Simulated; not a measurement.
# Bands by layer and vacuum level of the (110) face of zinc-blende AlP (14-atom slab), part 3 of 3

Aim: the bands that angle-resolved photoemission would see on the (110) face of zinc-blende AlP (14-atom slab), and the vacuum level.

DFT, PBEsol, plane-wave PAW, scalar-relativistic; PAW set soft_1.

So far, gap on the k-mesh (eV): step 2 (relaxation) 0.943.

## Step 3: Layer-resolved bands, DOS and potential (continued)

The intensity has structure finer than the step of the table below, so its rows give means over 2 eV, whole bins alone (the curve runs from -13.2 to 1.45 eV). Peaks (eV: height): P K-beta -4.8: 48.9, -1.2: 99.9; P K-beta, E along x -4.8: 54.9, -1.4: 97.9; P K-beta, E along y -4.9: 50.7, -1.1: 99.7; P K-beta, E along z -1.2: 105; P L2,3 -9.4: 99.7.

Shapes are the site's partial DOS without matrix elements, which overweights lines from ligand s bands. The intensity by emission energy less the core level's binding energy, zero at the valence-band maximum; means over each step; 7 of 10 lines; values in % of the unpolarised maximum:

```
emission energy less the core level's binding energy (eV)  P K-beta  P K-beta, E along x  P K-beta, E along y  P K-beta, E along z  P L2,3  Al K-beta  Al K-beta, E along x
                                                      -12     0.783                0.786                0.766                0.799    6.95       6.88                  7.27
                                                      -10      2.30                 2.23                 2.23                 2.44    65.6       45.7                  48.9
                                                       -8      2.33                 2.41                 2.32                 2.26    17.9       17.1                  20.3
                                                       -6      14.6                 16.1                 15.9                 11.8    2.66       11.5                  12.7
                                                       -4      43.0                 47.3                 42.3                 39.5    8.13       35.4                  34.8
                                                       -2      80.6                 82.8                 77.3                 81.7    5.54       87.9                  87.3
                                                        0      48.7                 38.3                 52.2                 55.6    2.70       29.6                  35.4
```

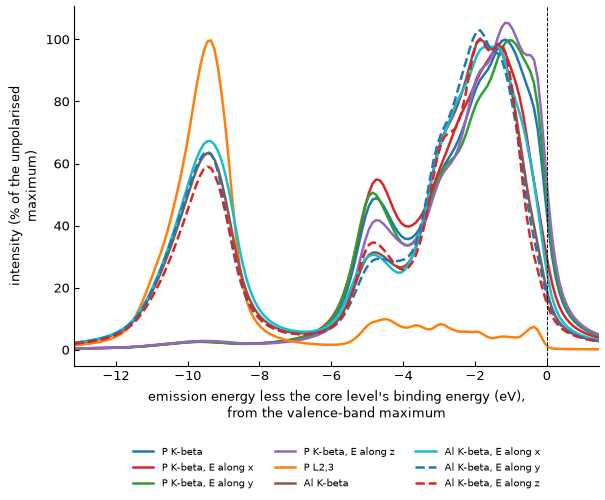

Intensity against emission energy less the core level's binding energy.

Shapes are the site's partial DOS without matrix elements, which overweights lines from ligand s bands. Emission peaks, by row:

```csv
line,energy (eV),height (%)
P K-beta,-4.778,48.93
P K-beta,-1.178,100
"P K-beta, E along x",-4.728,55
"P K-beta, E along x",-1.328,97.99
"P K-beta, E along y",-4.828,50.68
"P K-beta, E along y",-1.028,99.83
"P K-beta, E along z",-4.728,41.86
"P K-beta, E along z",-1.128,105.5
"P L2,3",-9.378,100
"P L2,3",-4.478,9.916
"P L2,3",-3.628,7.947
"P L2,3",-2.928,8.335
"P L2,3",-0.3779,7.438
Al K-beta,-9.428,63.44
Al K-beta,-4.778,31.44
Al K-beta,-1.828,100
Al K-beta,-1.378,97.24
"Al K-beta, E along x",-9.428,67.37
"Al K-beta, E along x",-4.828,30.66
"Al K-beta, E along x",-1.678,97.58
"Al K-beta, E along x",-1.428,97.79
"Al K-beta, E along y",-9.428,63.85
"Al K-beta, E along y",-4.678,29.39
"Al K-beta, E along y",-1.878,103.1
"Al K-beta, E along z",-9.428,59.1
"Al K-beta, E along z",-4.828,34.68
"Al K-beta, E along z",-1.878,100.3
"Al K-beta, E along z",-1.328,98.84
"Al L2,3",-9.728,27.98
"Al L2,3",-4.878,100
"Al L2,3",-2.928,24.04
"Al L2,3",-1.928,16.54
"Al L2,3",-1.328,11.76
```

The spectra weight each projected shell by its atomic cross section (Dirac–Hartree–Slater) and angular factor, for unpolarised light with the analyser at 60° from the beam. Broadening, on top of any smearing of the DOS itself: a Gaussian of 0.1 eV and a Lorentzian of 0.05 eV plus 0.05 times the binding energy (full widths), Fermi edge at 300 K. Each atom is damped by exp[−depth/(λ cos θ)], θ = 45° from the normal, λ from the universal curve. Curves are cut 10 eV under the photon energy, above any shell that the free atom's threshold puts out of reach, or at the lower edge of the window: 11.2 eV at 21.2 eV, 13.2 eV at 60 eV, 13.2 eV at 250 eV, 13.2 eV at 1486.7 eV and 13.2 eV at 5414.7 eV. Dipole terms alone, which is rough above 3 keV; no background, satellites or final-state effects.

How the area divides among the shells (%):

| shell | 21.2 eV | 60 eV | 250 eV | 1486.7 eV | 5414.7 eV |
| --- | --- | --- | --- | --- | --- |
| P 3s | 5.4 | 22.6 | 26.0 | 51.8 | 69.1 |
| P 3p | 82.3 | 58.2 | 57.8 | 30.2 | 12.0 |
| Al 3s | 6.8 | 7.8 | 8.2 | 14.9 | 17.8 |
| Al 3p | 5.4 | 11.4 | 8.0 | 3.2 | 1.1 |

Regions along c: top from 15.8 to 22.9 Å, middle from 10.1 to 15.8 Å.

States with weight above 0.08 nearest the zero at X of the zone, within the window kept, -5.7 to 5.2 eV (levels that the program groups as degenerate share a row):

```
E (eV)  weight, total  weight, top  weight, middle
 -2.04           1.00         0.20            0.60
 -1.79           1.00         0.29            0.42
 -1.71           1.00         0.32            0.36
 -1.39           1.00         0.45            0.10
 -1.25           1.00         0.41            0.17
 -1.11           1.00         0.29            0.41
 -0.61           1.00         0.47            0.07
 -0.38           1.00         0.41            0.18
  0.94           1.00         0.37            0.25
  1.41           1.00         0.42            0.15
```

States with weight above 0.08 nearest the zero at Γ of the zone, within the window kept, -5.7 to 5.2 eV (levels that the program groups as degenerate share a row):

```csv
E (eV),"weight, total","weight, top","weight, middle"
-1.27,1.00,0.33,0.35
-1.07,1.00,0.31,0.39
-0.91,1.00,0.34,0.32
-0.77,1.00,0.26,0.47
-0.37,1.00,0.34,0.33
-0.21,1.00,0.34,0.31
-0.13,1.00,0.25,0.51
-0.11,1.00,0.38,0.25
0.00,1.00,0.17,0.66
1.63,1.00,0.26,0.48
```

States with weight above 0.08 nearest the zero at Y of the zone, within the window kept, -5.7 to 5.2 eV (levels that the program groups as degenerate share a row):

| E (eV) | weight, total | weight, top | weight, middle |
| --- | --- | --- | --- |
| -1.12 | 1.00 | 0.21 | 0.58 |
| -1.10 | 1.00 | 0.36 | 0.27 |
| -0.98 | 1.00 | 0.34 | 0.32 |
| -0.97 | 1.00 | 0.31 | 0.38 |
| -0.94 | 1.00 | 0.27 | 0.46 |
| -0.87 | 1.00 | 0.27 | 0.45 |
| -0.75 | 1.00 | 0.38 | 0.24 |
| -0.70 | 1.00 | 0.30 | 0.41 |
| -0.46 | 1.00 | 0.40 | 0.20 |
| -0.31 | 1.00 | 0.39 | 0.23 |

States with weight above 0.08 nearest the zero at S of the zone, within the window kept, -5.7 to 5.2 eV (levels that the program groups as degenerate share a row):

| E (eV) | weight, total | weight, top | weight, middle |
| --- | --- | --- | --- |
| -2.15 | 1.00 | 0.28 | 0.44 |
| -1.87 | 1.00 | 0.36 | 0.27 |
| -1.56 | 1.00 | 0.30 | 0.40 |
| -1.31 | 1.00 | 0.27 | 0.47 |
| -1.08 | 1.00 | 0.14 | 0.71 |
| -1.00 | 1.00 | 0.31 | 0.37 |
| -0.89 | 1.00 | 0.40 | 0.21 |
| -0.41 | 1.00 | 0.37 | 0.26 |
| -0.24 | 1.00 | 0.39 | 0.23 |
| 2.14 | 1.00 | 0.39 | 0.22 |

The largest force component on a free atom is 0.006 eV/Å, so the atoms are at rest for these settings too.

## Step 4: Results

```json
{
 "ionisation potential": "5.72 eV",
 "electron affinity (Kohn–Sham)": "4.77 eV"
}
```

What this shows: The valence top of the (110) face of zinc-blende AlP (14-atom slab) lies 5.72 eV below the vacuum and the lowest empty level 4.77 eV. The gap on the path is indirect, from Γ to X. No level with weight over 0.3 between −3.0 and 3.0 eV at the labelled points has over 36 % of its weight in the top region and under 6 % in the middle, the test used here for a surface state; levels near these limits can still be surface states of a thicker slab. At 21.2 eV the valence spectrum has its highest listed peaks within 10.8 eV at 0.3 eV (P 3p), 1.3 eV (P 3p), 1.9 eV (P 3p), 2.9 eV (P 3p) and 4.9 eV (P 3p). At 1486.7 eV the valence spectrum has its highest listed peaks within 12.8 eV at 0.3 eV (P 3p), 1.3 eV (P 3p), 1.9 eV (P 3p), 4.9 eV (mixed, Al 3s leading) and 9.4 eV (P 3s). The shell named is the one with most of the intensity, cross sections included, not always the one with most states there. In the main run, from 1486.7 eV towards hard X-rays the P 3s share grows by 17 points, as its cross section falls more slowly with photon energy than those of the shells it gains on. The slab's own atoms span 12.0 Å, so bulk bands appear as a few quantum-well levels, and states of the two faces can mix. The affinity uses the Kohn–Sham gap, which is too small, so the true affinity is lower and the true ionisation potential usually higher.

Measured cost of the runs behind these results (PBEsol, AlP, 14 atoms, cutoff 420 eV), all on 4 threads of Intel Xeon Platinum 8488C (Sapphire Rapids), shared host:

| run | k-mesh | wall time |
| --- | --- | --- |
| relaxation of atoms | 6×4×1 | 21 s |
| SCF, states at listed k-points and DOS | 8×6×1 | 32 s |

[Logs are printed without paths, hosts, clocks, repeated set-up lines and the standing remarks that a program may print on its own settings, such as how far it seeks lower states.]

[Hosts, paths, dates, database ids (printed as entryN), source tags and the programs' standing remarks are cut or masked in the printed files.]

[Maps of the electrostatic potential energy from the program leave out the sawtooth potential of an applied field or a dipole correction, so their vacuum need not be flat; work functions include it.]
